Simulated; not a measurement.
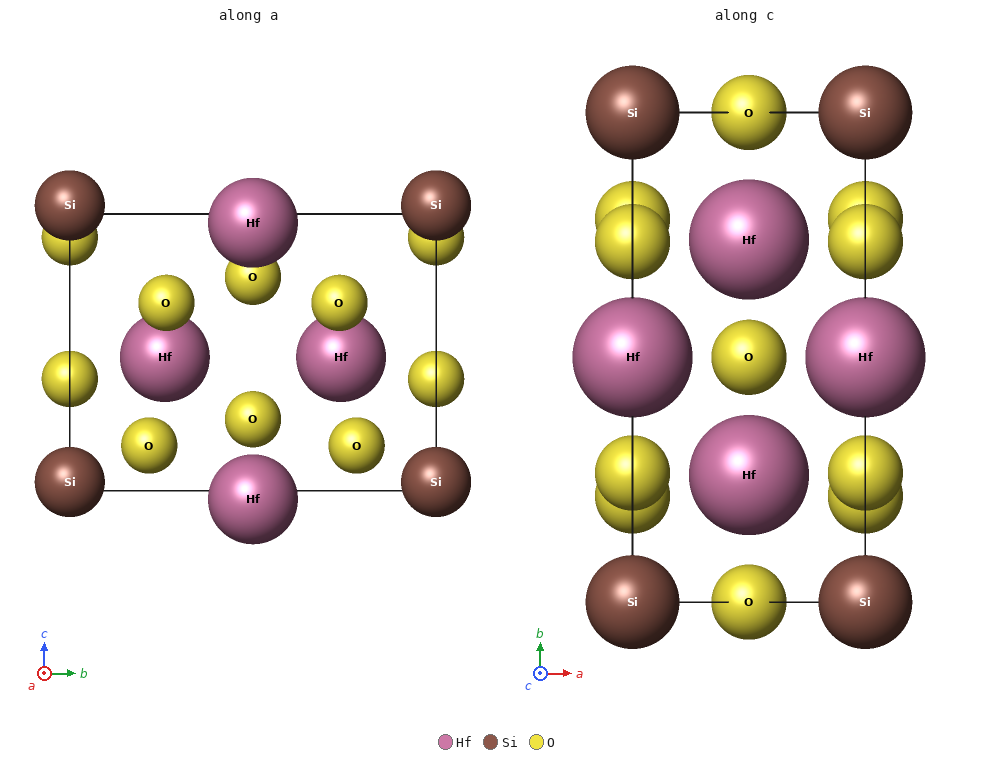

Drawn in the spheres-only manner and seen along the a axis and along the c axis. One conventional unit cell is framed, with atoms on its boundary repeated. Some neighbours outside the box are added.

Hf3SiO8, space group Pmm2 (No. 25), a = 3.39 Å, b = 7.13 Å, c = 5.38 Å, α = 90.00°, β = 90.00°, γ = 90.00°.

Run with difference of finished runs, DFT, HSE06, plane waves, PAW and these settings: plane-wave cutoff 420 eV.

Is it conducting or gapped at this level?

Answer. An insulator at this level, with a gap of 4.59 eV.

The initial geometry was a structure type filled with these elements by a generator (whether the compound takes this form wasn't checked). Earlier steps of the study may have refined or changed the cell and positions. It went into a calculation with the program.
